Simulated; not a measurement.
## Electronic structure of Br···H₂S (SMILES [Br-].S) (charge −1) in real space

Input

```
crystal:
  periodic: [false, false, false]
  atoms:
    - {symbol: Br, position_ang: [0.060461, -0.314688, -2.354362]}
    - {symbol: S, position_ang: [-0.283066, -0.263918, 1.229154]}
    - {symbol: H, position_ang: [0.389976, 0.893714, 1.295793]}
    - {symbol: H, position_ang: [-0.167371, -0.315209, -0.170486]}
basis:
  gaussian: {orbitals: "def2-TZVPPD.json"}
total_charge: -1
hamiltonian: {xc: pbe0, dispersion: d4}
output: {orbitals: {seedname: orbitals}}
```

Launched as:

```sh
dft run in.yaml --threads 2 --pin off --events-out ev --progress --plain --max-ram 5222MiB
```

Geometry: PBE0-D4/def2-TZVPD.

Method: RKS PBE0-D4/def2-TZVPPD.

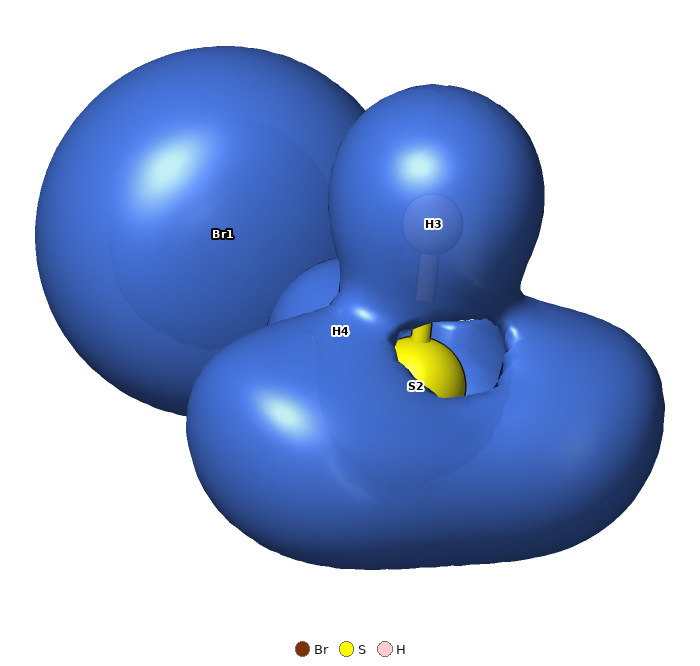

Figure 1. Isosurface of the electron localisation function at 0.75 (blue), seen at an oblique angle. Only the valence region is drawn (cores and ρ < 0.01 e/Å³ removed).

> Describe the localisation domains.

The surface consists of one region wrapped around Br (its valence shell) and one joined region spread over several atoms (H, S), in which their bonds and any lone pairs are merged.


Br1···H4 (2.20 Å): the ELF climbs to about 1 towards the hydrogen, whose own shell it is. S–H (1.34 Å): the ELF climbs to about 1 towards the hydrogen.

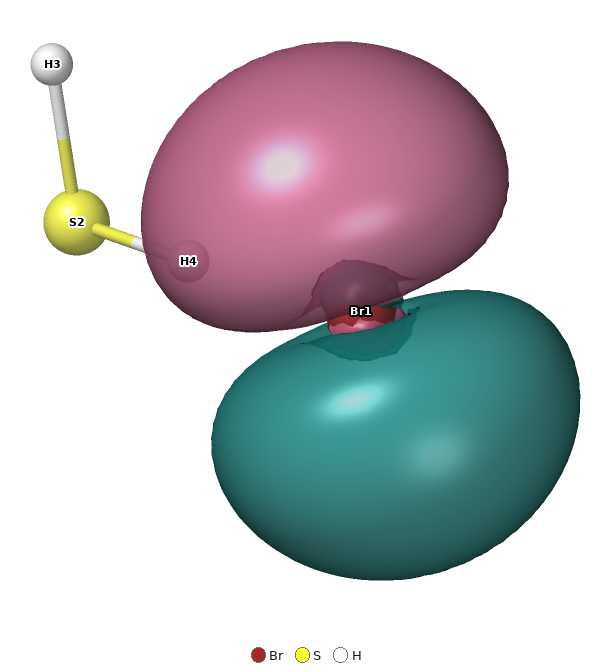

Figure 2. The HOMO−1 at ±0.08 Å⁻³ᐟ² (teal and pink are the two phases), seen at an oblique angle.

> Where does this orbital lie, and at what energy?

It lies mainly on Br1 (about 95 %); it is symmetric in the molecular plane (an in-plane orbital: σ, lone-pair or in-plane π type); largely a lone pair of Br1. Its energy is −1.87 eV.

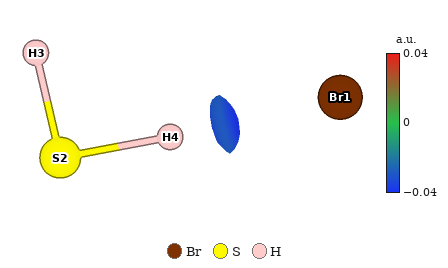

Figure 3. Non-covalent interaction (NCI) plot: the surface where the reduced density gradient is 0.4, for densities under 0.05 a.u., coloured by sign(λ₂)ρ; seen across its widest extent.

> What holds or crowds the atoms apart from the covalent bonds?

H4···Br1 (2.2 Å): an attractive contact (blue).

The PBE0-D4/def2-TZVPPD run behind this (4 atoms in its input) took 1.4 s (wall time) on 2 threads of Intel Xeon Platinum 8124M. The host was shared, so the time is rough. The program was a development build.
